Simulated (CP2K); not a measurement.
# AlSiNH4O (SMILES [NH]1[AlH][O][SiH2]1) at PM6

Aim: the energy difference between two shapes of AlSiNH4O at PM6, from 2 runs. 

The results are computed with CP2K 2026.2.

2 further runs of the same task are left out: 2 set aside as unsound or not needed.

## Step 1: The system as given

AlSiNH4O: 8 atoms, total charge 0, spin state singlet. As SMILES, `[NH]1[AlH][O][SiH2]1`. Geometry: a GFN2-xTB relaxation, a rough one for these elements and not checked as a minimum.

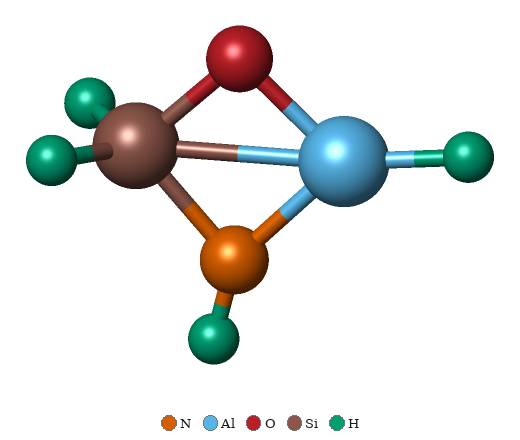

Viewed from a chosen angle; nitrogen orange, aluminium blue, oxygen red, silicon brown, hydrogen teal.

## Step 2: A single-point energy at PM6

Contents of molecule.xyz:

```xyz
8

N     -0.655480     0.568280    -0.612340
Al     0.356290     1.197950     0.772100
O      0.918120    -0.409890     1.001790
Si     0.021060    -1.032330    -0.263390
H     -1.311910     0.762770    -1.351410
H      0.690860     2.467090     1.491820
H      0.920620    -1.552550    -1.284740
H     -0.939540    -2.001310     0.246160
```

Contents of mol.inp:

```
&GLOBAL
   PROJECT mol
   RUN_TYPE ENERGY
   PRINT_LEVEL MEDIUM
&END GLOBAL

&FORCE_EVAL
   METHOD QUICKSTEP
   &DFT
      CHARGE 0
      MULTIPLICITY 1
      &QS
         METHOD PM6
         EPS_DEFAULT 1.0E-10
         &SE
            &COULOMB
               CUTOFF [angstrom] 50
               RC_RANGE [angstrom] 0
            &END COULOMB
            &EXCHANGE
               CUTOFF [angstrom] 50
               RC_RANGE [angstrom] 0
            &END EXCHANGE
         &END SE
      &END QS
      &POISSON
         PERIODIC NONE
         POISSON_SOLVER ANALYTIC
      &END POISSON
      &SCF
         SCF_GUESS ATOMIC
         EPS_SCF 1.0E-07
         MAX_SCF 40
         &OT ON
            MINIMIZER DIIS
            PRECONDITIONER FULL_ALL
         &END OT
         &OUTER_SCF
            EPS_SCF 1.0E-07
            MAX_SCF 10
         &END OUTER_SCF
      &END SCF
      &PRINT
         &MOMENTS
            PERIODIC F
            REFERENCE COM
            MAX_MOMENT 1
         &END MOMENTS
         &MO_CUBES
            NLUMO 1
            NHOMO -1
            WRITE_CUBE F
         &END MO_CUBES
         &HIRSHFELD OFF
         &END HIRSHFELD
      &END PRINT
   &END DFT
   &SUBSYS
      &CELL
         ABC [angstrom] 10.2 12.5 10.8
         PERIODIC NONE
      &END CELL
      &TOPOLOGY
         COORD_FILE_NAME molecule.xyz
         COORD_FILE_FORMAT XYZ
         &CENTER_COORDINATES
         &END CENTER_COORDINATES
      &END TOPOLOGY
   &END SUBSYS
&END FORCE_EVAL
```

Started as:

```bash
$ OMP_NUM_THREADS=1 cp2k.psmp mol.inp > mol.out
```

Output:

```text
CP2K| version string:                                       CP2K version 2026.2
[...]
 GLOBAL| Method name                                                        CP2K
[...]
 GLOBAL| Run type                                                         ENERGY
[...]
                             - Atoms:                                          8
[...]
                             - Spherical basis functions:                     30
[...]
 Number of electrons:                                                         22
[...]
     1 OT DIIS     0.15E+00    0.0     0.30212269       -19.4058491762 -1.94E+01
[...]
     9 OT DIIS     0.15E+00    0.0     0.00000003       -23.9724550872 -1.03E-12
  *** SCF run converged in     9 steps ***
  Core-core repulsion energy [eV]:                           1083.10812507836522
  Core Hamiltonian energy [eV]:                             -1084.97151486902862
  Two-electron integral energy [eV]:                        -1300.92057514014095
  Electronic energy [eV]:                                   -1735.43180243909933
  Total energy [eV]:                                         -652.32367736073400
  Atomic reference energy [eV]:                               648.22432564986207
  Heat of formation [kcal/mol]:                               -94.53330369819578
[...]
 SE_DIPOLE| Moment [Debye]          0.90895252      -3.16192653       0.21024528
 SE_DIPOLE| Derivative [a.u.]       0.00000000       0.00000000       0.00000000
 *** WARNING in qs_scf_post_se.F:140 :: Printing of MO cube files not ***
 *** implemented for Semi-Empirical method.                           ***
 ENERGY| Total FORCE_EVAL ( QS ) energy [hartree]            -23.972455087158806
[...]
```

Run time: 1.5 s. Hardware: 1 thread of Intel Xeon 6975P-C (Granite Rapids), shared host; peak memory 0.19 GiB.

## Step 3: The distorted shape at the same level

Contents of molecule.xyz:

```xyz
8

N     -0.649983     0.672408    -0.620103
Al     0.253864     1.264286     0.717049
O      0.884636    -0.403572     0.973104
Si    -0.071992    -1.267483    -0.256462
H     -1.211892     0.900350    -1.351494
H      0.600671     2.381418     1.472753
H      0.918671    -1.649845    -1.297669
H     -1.067857    -1.936105     0.286068
```

Contents of molecule.inp:

```
&GLOBAL
   PROJECT_NAME molecule
   RUN_TYPE ENERGY
   PRINT_LEVEL MEDIUM
&END
&FORCE_EVAL
   METHOD Quickstep
   &DFT
      &QS
         METHOD PM6
         EPS_DEFAULT 1.0E-10
         &SE
            &COULOMB
               CUTOFF [angstrom] 50
               RC_RANGE [angstrom] 0
            &END
            &EXCHANGE
               CUTOFF [angstrom] 50
               RC_RANGE [angstrom] 0
            &END
         &END
      &END
      &POISSON
         PERIODIC NONE
         POISSON_SOLVER ANALYTIC
      &END
      ! self-consistent field
      &SCF
         SCF_GUESS ATOMIC
         EPS_SCF 1.0E-07
         MAX_SCF 40
         &OT
            MINIMIZER DIIS
            PRECONDITIONER FULL_ALL
         &END
         &OUTER_SCF
            EPS_SCF 1.0E-07
            MAX_SCF 10
         &END
      &END
      ! extra output
      &PRINT
         &MOMENTS
            PERIODIC F
            REFERENCE COM
            MAX_MOMENT 1
         &END
         &MO_CUBES
            NLUMO 1
            NHOMO -1
            WRITE_CUBE F
         &END
         &HIRSHFELD OFF
         &END
      &END
   &END
   &SUBSYS
      ! box in angstrom
      &CELL
         ABC 10.1 12.3 10.8
         PERIODIC NONE
      &END
      &TOPOLOGY
         COORD_FILE_NAME molecule.xyz
         COORD_FILE_FORMAT XYZ
         &CENTER_COORDINATES
         &END
      &END
   &END
&END
```

Started as:

```bash
$ OMP_NUM_THREADS=1 cp2k.psmp -i molecule.inp -o molecule.out
```

Output:

```text
CP2K| version string:                                       CP2K version 2026.2
[...]
 GLOBAL| Method name                                                        CP2K
[...]
 GLOBAL| Run type                                                         ENERGY
[...]
                             - Atoms:                                          8
[...]
                             - Spherical basis functions:                     30
[...]
 Number of electrons:                                                         22
[...]
     1 OT DIIS     0.15E+00    0.0     0.31032819       -19.4623204693 -1.95E+01
[...]
     7 OT DIIS     0.15E+00    0.0     0.00000009       -23.8899830674 -5.58E-12
  *** SCF run converged in     7 steps ***
  Core-core repulsion energy [eV]:                           1070.11063003247568
  Core Hamiltonian energy [eV]:                             -1086.93893937462872
  Two-electron integral energy [eV]:                        -1266.50238046251457
  Electronic energy [eV]:                                   -1720.19012960588589
  Total energy [eV]:                                         -650.07949957341032
  Atomic reference energy [eV]:                               648.22432564986207
  Heat of formation [kcal/mol]:                               -42.78133039003325
[...]
 SE_DIPOLE| Moment [Debye]          1.63786205      -0.39749839       1.25554305
 SE_DIPOLE| Derivative [a.u.]       0.00000000       0.00000000       0.00000000
 *** WARNING in qs_scf_post_se.F:140 :: Printing of MO cube files not ***
 *** implemented for Semi-Empirical method.                           ***
 ENERGY| Total FORCE_EVAL ( QS ) energy [hartree]            -23.889983067391132
[...]
```

It took 1.4 s on 1 thread of Intel Xeon 6975P-C (Granite Rapids), shared host; peak memory 0.19 GiB.

## Step 4: Summary of results

Level: PM6.

```
                              quantity           value
             first shape: total energy    -23.97246 Eh
            first shape: dipole moment          3.30 D
        first shape: heat of formation  -94.5 kcal/mol
         distorted shape: total energy    -23.88998 Eh
        distorted shape: dipole moment          2.10 D
    distorted shape: heat of formation  -42.8 kcal/mol
energy change with the atoms displaced        2.244 eV
```

What this shows: With the atoms displaced the energy rises by 2.24 eV (217 kJ/mol). The first shape isn't relaxed at this level, so the change isn't measured from a minimum.
